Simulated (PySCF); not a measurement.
C6H12O2Si2

```xyz
22

C     2.6005    0.8273    0.3984
C     1.7903   -0.1016   -0.0887
C     2.2980   -1.4352   -0.5468
Si   -0.0618    0.1928   -0.2277
O    -0.3431    1.7376    0.1529
Si   -1.2802    3.0597    0.2782
O    -0.7493   -0.3048   -1.6626
C    -1.6434   -1.2750   -1.1085
C    -1.3144   -1.1036    0.3477
C    -1.8102   -1.7069    1.4093
H     3.6663    0.6746    0.4776
H     2.2227    1.7779    0.7310
H     1.9737   -1.6244   -1.5684
H     3.3843   -1.4790   -0.5044
H     1.8872   -2.2250    0.0816
H    -2.2947    2.7829    1.2951
H    -0.3269    4.0863    0.6927
H    -1.8881    3.3489   -1.0185
H    -1.4020   -2.2642   -1.5045
H    -2.6723   -1.0198   -1.3702
H    -2.5825   -2.4588    1.3337
H    -1.4645   -1.4705    2.4014
```

Geometry: GFN2-xTB.

The calculation used PBE0/pcSseg-1, SCF density, gas phase, non-relativistic in PySCF.

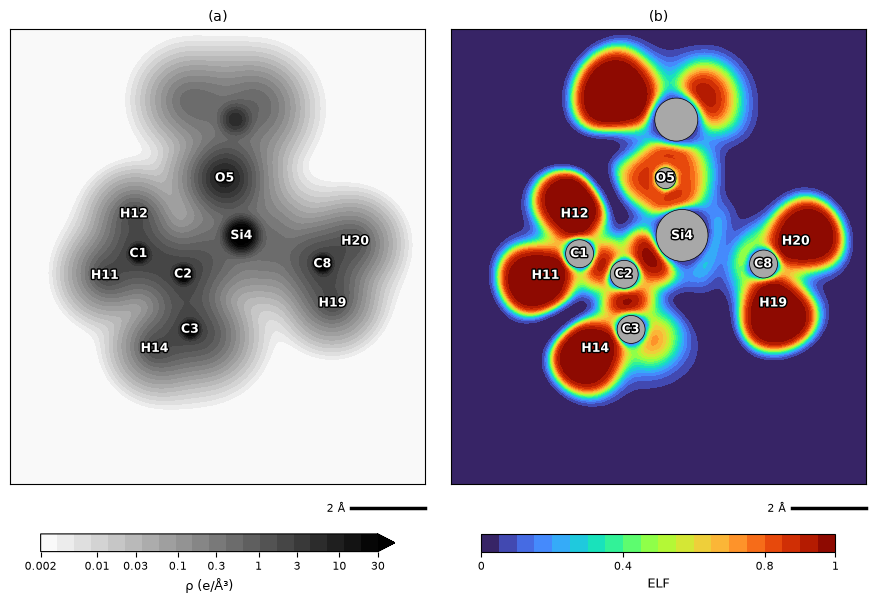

Figure 1. (a) total electron density; (b) ELF on the plane of atoms C1, C2 and C3. Grey discs cover the atomic cores in the ELF map.

Question: Read the bonding off the picture.

Answer: Atoms in the plane: C, Si, O and H. C–C (1.33 Å): ρ at the midpoint is about 2.3 e/Å³; the ELF peaks at about 0.90 between the atoms; a multiple bond. Si–O (1.62 Å): the density is about 1.2 e/Å³ at the midpoint; the ELF peaks at about 0.85 between the atoms, as expected for a short, strongly polar bond. C–Si (1.88 Å): ρ at the midpoint is about 0.98 e/Å³; the ELF peaks at about 0.95 between the atoms: a covalent bond. C–H (1.08 Å): ρ is about 2.1 e/Å³ halfway; the ELF climbs to about 1 towards the hydrogen, as it does in any bond to H (a covalent bond by its length). C–C (1.50 Å): the density is about 1.7 e/Å³ at the midpoint; the ELF peaks at about 0.95 between the atoms (localised, covalent bonding). The ELF also peaks beside O5, away from the bonds: lone-pair regions.

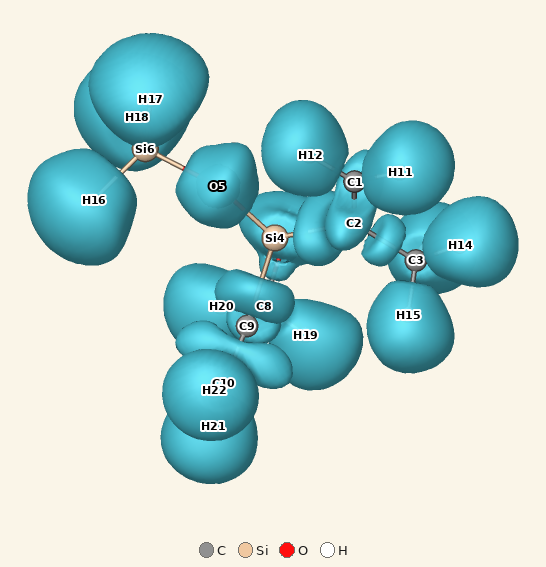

Figure 2. Isosurface of the electron localisation function at 0.75 (cyan), seen at a tilt. Core shells and regions of very low density are left out.

Question: Identify the bonds, lone pairs and shells in this picture.

Answer: The surface consists of four regions between bonded C–C atoms (shared pairs), two regions between bonded C–Si atoms (shared pairs), twelve regions around hydrogen nuclei, one region on O in which the atom's valence shell and bonds are merged and one region wrapped around O (its lone pairs, merged into a ring or cap). Along the contacts the grid gives the following. C–C (1.32 Å): the ELF peaks at about 0.90 between the atoms: a multiple bond. C–O (1.43 Å): the ELF peaks at about 0.85 between the atoms (a shared but strongly polarised pair).

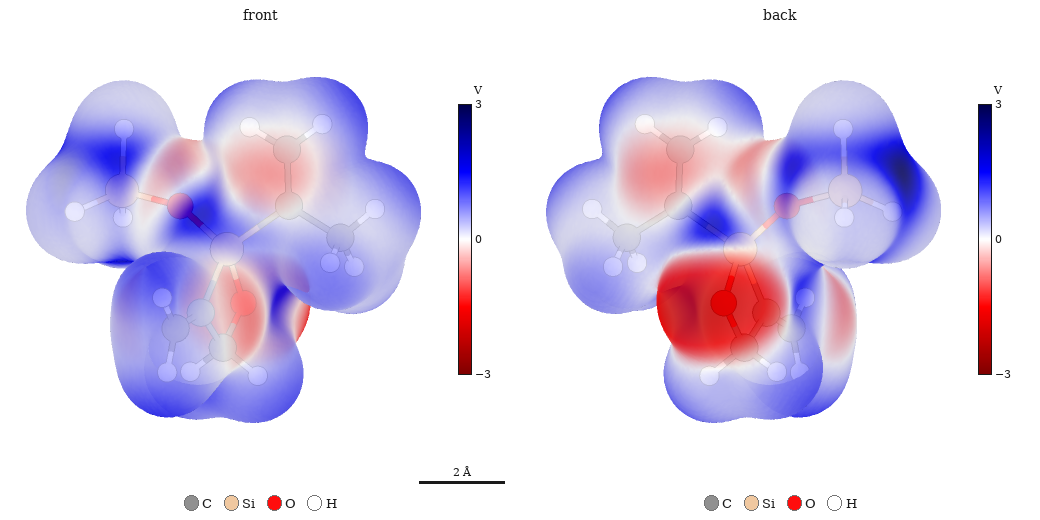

Figure 3. The molecular electrostatic potential painted on the density surface at 0.004 e/bohr³, seen from the front and from behind; red is negative and blue positive.

Question: Where is the surface potential most negative and most positive?

Answer: The most negative region (about −2.0 V) lies over O7, the most positive (about +2.3 V) over Si6. O7 is a likely acceptor of a hydrogen bond.

The PBE0/pcSseg-1 NMR shielding run behind this (22 atoms in its input) took 2 min on one thread of Arm Neoverse N1, with a peak memory of 1.1 GiB. The host was shared with other jobs.
